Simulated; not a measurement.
# Single-point calculation, with input and output: HgH₈

The run: single-point calculation of HgH₈ (9 atoms in the cell). Method and program: DFT PBE, scalar-relativistic, plane waves, PAW, no spin polarisation.

The structure was made by a generator, so it may or may not be a known phase. Figures and captions count atoms from 1; the log counts them from 0 in places.

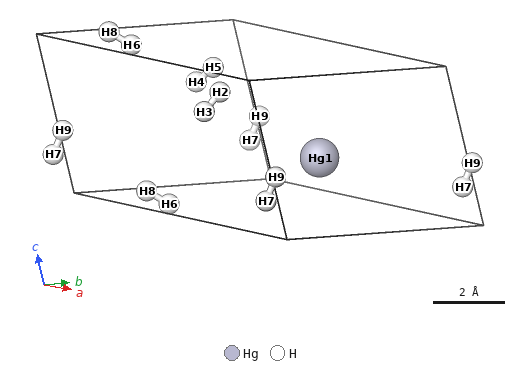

Fig. 1: The structure (ball-and-stick view of the cell of the calculation, seen at an oblique angle; atoms are numbered from 1 in the order of the input). An atom can appear more than once, as a periodic image.

## Summary

| quantity | value |
| --- | --- |
| outcome | converged |
| space group (tolerance 0.01 Å) | Cm (8) |
| electrons treated | 28 |
| free energy | −13940.3516 eV |
| Fermi energy | −1.525 eV |
| gap on the k-point mesh | 4.55 eV |
| hardware | 4 threads of Arm Neoverse V2, 24 GiB of memory available, shared host |
| wall time | 4.6 s (CPU time 17 s) |
| peak memory | 0.48 GiB |

## Notes

Spin–orbit coupling is left out, which matters for Hg.

## The input
```yaml
crystal:
  lattice:
    - [5.8708322, -3.9422961, 0.0]
    - [5.8708322, 3.9422961, 0.0]
    - [-1.5096448, 0.0, 4.5404267]
  atoms:
    - { symbol: Hg, position: [0.631599, 0.631599, 0.35083] }
    - { symbol: H, position: [0.624657, 0.218215, 0.798313] }
    - { symbol: H, position: [0.615671, 0.125971, 0.681286] }
    - { symbol: H, position: [0.125971, 0.615671, 0.681286] }
    - { symbol: H, position: [0.218215, 0.624657, 0.798313] }
    - { symbol: H, position: [0.229829, 0.229829, 0.978141] }
    - { symbol: H, position: [0.970678, 0.970678, 0.237075] }
    - { symbol: H, position: [0.181766, 0.181766, 0.050931] }
    - { symbol: H, position: [0.008757, 0.008757, 0.396046] }
basis:
  ecutwfc: 420
kpoints:
  mp_grid: { grid: [4, 4, 6] }
hamiltonian:
  xc: pbe
scf:
  occupations: { method: gaussian, width: 0.02 }
output:
  forces: false
  stress: false
  eigenvalues: true
  eigenstates:
    kpoints:
      - [0.5, 0.5, 0.5]
      - [0.518687439, 0.518687439, 0.495194651]
      - [0.481312561, 0.481312561, 0.504805349]
      - [0.487451282, 0.512548718, 0.5]
      - [0.512548718, 0.487451282, 0.5]
      - [0.5, 0.5, 0.514452627]
      - [0.5, 0.5, 0.485547373]
      - [0.504340731, 0.522087299, 0.496602105]
      - [0.495659269, 0.477912701, 0.503397895]
      - [0.513214015, 0.513214015, 0.506821656]
      - [0.486785985, 0.486785985, 0.493178344]
      - [0.491126716, 0.508873284, 0.510219551]
      - [0.508873284, 0.491126716, 0.489780449]
      - [0.503544192, 0.518034204, 0.505569859]
      - [0.496455808, 0.481965796, 0.494430141]
      - [0.5, 0.5, 0.5]
      - [0.518687439, 0.518687439, 0.495194651]
      - [0.481312561, 0.481312561, 0.504805349]
      - [0.487451282, 0.512548718, 0.5]
      - [0.512548718, 0.487451282, 0.5]
      - [0.5, 0.5, 0.514452627]
      - [0.5, 0.5, 0.485547373]
      - [0.504340731, 0.522087299, 0.496602105]
      - [0.495659269, 0.477912701, 0.503397895]
      - [0.513214015, 0.513214015, 0.506821656]
      - [0.486785985, 0.486785985, 0.493178344]
      - [0.491126716, 0.508873284, 0.510219551]
      - [0.508873284, 0.491126716, 0.489780449]
      - [0.503544192, 0.518034204, 0.505569859]
      - [0.496455808, 0.481965796, 0.494430141]
    e_range: [-6.051318, 6.051318]
checkpoint:
  read: start.run
  write: ck
  compress: false
  write_wavefunctions: false
  write_every: 100000
```

Run as:
```bash
dft run input.yaml --threads 4 --pin off --max-ram 8192MiB --backend cpu --events-out ev --progress --plain --runs-dir out
```

## Output
```
Warning: checkpoint.read: basis.xc_grid differs: saved 2, current 1 (points along each axis for each point of the dense box; where the key is left out runs that use forces, runs that use the stress, dielectric runs by a finite field, finite-displacement phonons, runs of phonons.displacement_patterns under a GGA or a meta-GGA, phonons by method: dfpt, dielectric runs by the response, runs on support functions, runs on PAW files under a meta-GGA or a hybrid on one, runs at kind: all_electron or under a hybrid on a GGA, runs under a text's formulas of a gradient, and runs on PAW files that evaluate rPW86 or Becke's exchange or LYP's correlation can take a finer level, which can go by the root key accuracy; a number is taken as typed: the saved number, typed, holds this deck to the state's level, where the deck is accepted there); the SCF iterates at this deck's level from the saved density; a trajectory continued from that state goes on on another energy surface; basis.xc_grid: 2, typed and accepted, keeps it on the saved one
Engine: dft, aarch64-unknown-linux-gnu
Pseudopotentials: kind: paw
Pseudopotential: Hg, paw, valence charge 20, recommended cutoff 420 eV (normal), Hg.paw
Pseudopotential: H, paw, valence charge 1, recommended cutoff 420 eV (normal), H.paw
Functional definition: PBE
  parameter kappa = 0.804
  parameter beta = 0.06672455060314922
  exchange = pbe_x(kappa = kappa, mu = beta*pi^2/3)
  correlation = pbe_c(beta = beta)
Crystal: 9 atoms, lattice volume = 210.172 Å³
Basis set: ecut = 420 eV, 4101 PW (Γ)
Bands: 23, of which v1, the nominal top of the filled ones, is band 14 counted from 1 (13 counted from 0)
Symmetry: 2 space group operations
Space group: Cm (ITA 8), of the structure as read, at distance tolerance 5.9e-5 Å
k-points: 34 of 96 (time reversal used)
Non-local potential: Hg, projectors of the file, l = 0: 3, l = 1: 2, l = 2: 2, l = 3: 1
Non-local potential: H, projectors of the file, l = 0: 2, l = 1: 1
PAW form: soft (Blöchl's): semilocal exchange-correlation on the pseudo side does not see the compensation charge
PAW one-centre angular grid: Hg, 590 points (default); XC on 64 Gauss nodes
PAW one-centre angular grid: H, 110 points (default); XC on 64 Gauss nodes
Initial density: read from a saved state, or passed on in memory by an earlier SCF of this step, an earlier step, the calling program or the single point that the run made first
Initial wavefunctions: pseudopotential atomic-orbital guess
Functional: x = pbe(κ = 0.804, μ = 0.2195149727645171), c = pbe(β = 0.06672455060314922)
iter 1 solved again at ethr=5.76e-8 eV; its pass at ethr=3.10e-3 eV (dr2=1.61e-5 eV) is discarded
SCF iter   1: F=—  HF=-13940.351637 eV  |F-HF|=—  |Δ(HF+E_count)|=         —  Δρ=2.21e-6  dr2=1.23e-8  ethr=5.76e-8  ⟨swp⟩=3.0  Hψ=6435  notcnv=0
preconditioner: auto → Resta (q_TF=auto, 1.950 Å⁻¹)  ε∞=2.2  [insulator: Δε(μ)=4.551 eV  Ē_g=10.617 eV  σ=0.020 eV  W_gap=1.00  n_scr=24 (ndim 8)  ℏωp=11.5 eV  f_vac=0.350  D(μ)=0.00/eV (n_scr^D=0)  ε∞_Penn≈2.2]
SCF iter   2: F=-13940.351637 eV  HF=-13940.351637 eV  |F-HF|=3.94e-9  |Δ(HF+E_count)|=   8.73e-9  Δρ=1.05e-6  dr2=2.59e-9  ethr=4.38e-11  ⟨swp⟩=5.3  Hψ=2625  notcnv=0
SCF 1 converged in 2 iterations: F = -13940.351637 eV  dr2 = 2.59e-9
  greatest PAW one-centre occupation: 1.000 electrons in one spin orbital (limit 2), on the Hg atom at site 0 (counted from 0), in its partial waves of l = 0
NSCF: frozen V_eff on 30 k-points
SCF converged after 2 iterations
Free energy (F): -13940.351637 eV
Harris-Foulkes:  -13940.351637 eV  (|F-HF|=3.94e-9)
Internal energy: -13940.351637 eV  (E = F + TS)
E sigma→0 (E₀):  -13940.351637 eV
Fermi energy:    -1.524820 eV
--- Per-component energies (eV) ---
  E_band       = -752.492277
  E_kinetic    = 712.768251
  E_local      = -5111.556610  (includes V_loc(G=0)·N_el)
  E_nonlocal   = 86.720053
  E_hartree    = 2181.568561
  E_xc         = -289.933313
  E_vxc        = -351.148449  (∫ρ·V_xc dr)
  E_paw        = -9951.323127  (= ΣΔE_a)
  E_vpaw       = -452.403730  (= ΣTr[D̂ρ^β])
  E_aug_tail   = -0.009213  (compensation charges beyond the density's cutoff)
  E_ewald      = -1568.586239
  E_smearing   = -0.000000  (= −TS)
  E_closure    = 0.000000  (closes the sum)
  Σ components = -13940.351637   (vs F -13940.351637, Δ=0.00e0)
--- Band table (eV; the first three rows and the last of 34) ---
  k-point 0: bands = ["-115.2442", "-63.7034", "-63.6987", "-63.6967", "-8.1316", "-7.5641", "-7.3957", "-7.3025", "-7.1607", "-7.1213", "-7.1155", "-7.0962", "-7.0510", "-4.0878", "1.1587", "1.2050", "3.4741", "3.6095", "4.3564", "4.9627", "5.1264", "5.3489", "5.6445"]
  k-point 1: bands = ["-115.2442", "-63.7034", "-63.6987", "-63.6967", "-8.0657", "-7.5432", "-7.4093", "-7.3254", "-7.1441", "-7.1243", "-7.1215", "-7.1022", "-7.0664", "-4.0468", "1.3672", "1.4015", "2.5749", "3.3331", "3.8735", "4.4973", "4.5962", "5.8474", "6.1835"]
  k-point 2: bands = ["-115.2442", "-63.7034", "-63.6987", "-63.6967", "-7.8954", "-7.4966", "-7.4621", "-7.3829", "-7.1350", "-7.1330", "-7.1203", "-7.1049", "-7.1003", "-3.9480", "1.4544", "1.9179", "1.9236", "2.9006", "3.5804", "3.8630", "3.8723", "5.0015", "5.4802"]
  k-point 33: bands = ["-115.2442", "-63.7034", "-63.6987", "-63.6967", "-7.7290", "-7.5540", "-7.5278", "-7.4703", "-7.1308", "-7.1209", "-7.1141", "-7.0759", "-7.0637", "-3.8005", "0.7508", "1.4515", "1.6616", "2.6595", "3.4119", "4.7007", "5.4304", "5.4385", "5.8685"]
```

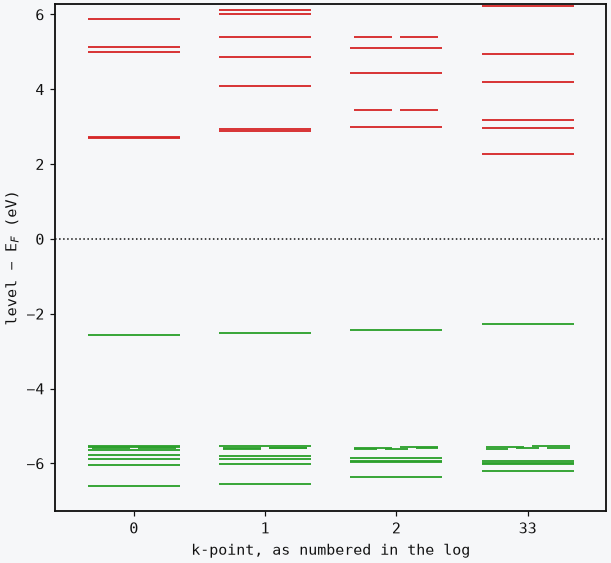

Fig. 2: Kohn–Sham levels near the Fermi level (dotted) at the few k-points that the log prints; levels within 0.02 eV of each other stand side by side. Among these points the highest filled and lowest empty levels are 4.55 eV apart, which is the gap on the mesh.
